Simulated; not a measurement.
# Relaxation around N on the Se site in CdSe

N on the Se site in CdSe, a crystal with space group P6₃mc: charge state −1, in a supercell of 72 atoms. The atoms were relaxed with PBE.

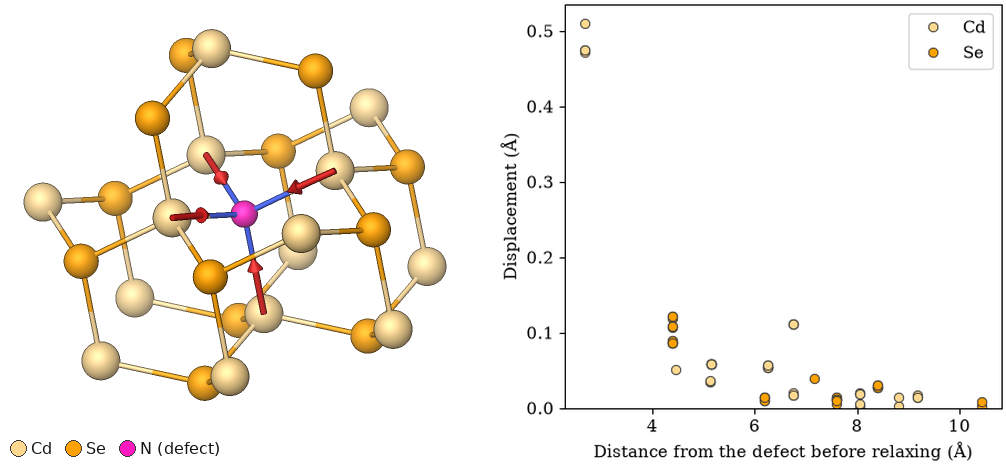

Left: the surroundings of the defect before relaxing, with arrows 3 times as long as the displacements. Right: how far each other atom moves.

The nearest neighbours of the N atom are four Cd. Their distance from it shrinks from 2.68 to 2.20 Å on average. The largest displacement of another atom is 0.51 Å; beyond 6.6 Å, half the shortest distance between a defect and its periodic image, no atom moves by more than 0.12 Å.

Cost of the run (relaxation of atoms, PBE, Cd36Se35N, 72 atoms, charge -1, k-mesh 1×1×1, cutoff 420 eV): 9.9 min of wall time on 4 threads of Arm Neoverse N1, shared host.
